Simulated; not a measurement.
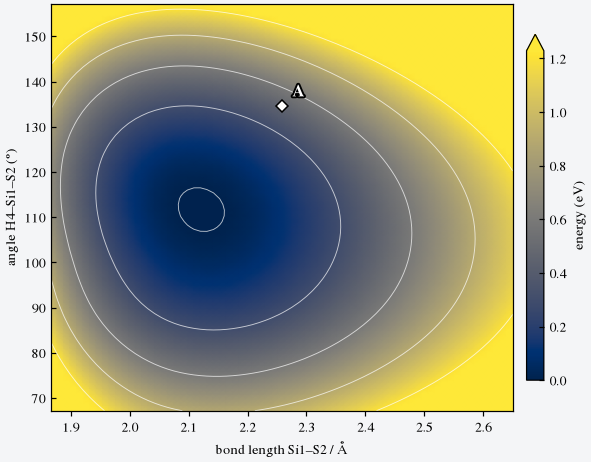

H₃SSi, SMILES [SiH3][S], spin multiplicity 2. 
- The first coordinate is: bond length Si1–S2; the second: angle H4–Si1–S2.
- Nothing is relaxed (all other coordinates rigid).
- The grid has 9 × 9 points.
- Energies: eV, counted from the lowest grid point.
- All numbers below come from an electronic-structure code, UKS PBE0-D4/def2-TZVP.

Drawn: a smooth colour map with a few white contour lines, one colour for all values above the top of the scale, the point A. Between grid points the surface is interpolated.

Is A at rest? If not, where is it pushed?

Answer. A, at bond length Si1–S2 = 2.258 Å, angle H4–Si1–S2 = 134.7°, is not a stationary point. The computed force is 1.9 eV for each Å towards smaller values of bond length Si1–S2 and 0.03 eV for each degree towards smaller values of angle H4–Si1–S2.

Time and hardware: the run behind this (5 atoms in its input) took 13 min on one thread of Arm Neoverse V1. The host was shared, so the time is rough. The program was a development build.
